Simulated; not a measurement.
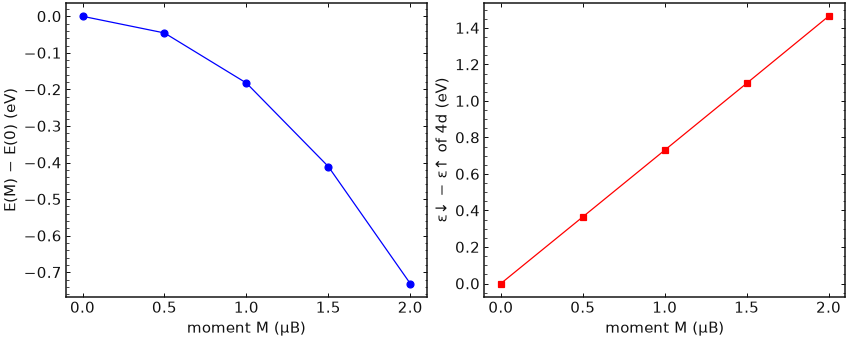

For Pd²⁺ in [Kr] 4d8, the spin moment of the 4d shell is fixed at a series of values. Computed with the in-house radial solver: non-relativistic Kohn-Sham, PBE, spin-polarised, spherical densities, point nucleus. The plot shows the energy and the exchange splitting.

Q: What is the spin-polarisation energy, and which exchange integral follows?

A: The energy falls with the moment, to −0.731 eV at M = 2 μB, the largest moment run, in line with Hund's first rule (at fractional spins the functional's fractional-spin error adds to the fall). A fit E = −I M²/4 gives an exchange integral I of about 0.73 eV, and the exchange splitting grows nearly in proportion to M, to 1.46 eV (0.73 eV per μB).

Timing: 5 timed runs behind this took 0.13 to 0.14 s of wall time each (median 0.14 s), on one thread (processor not recorded).
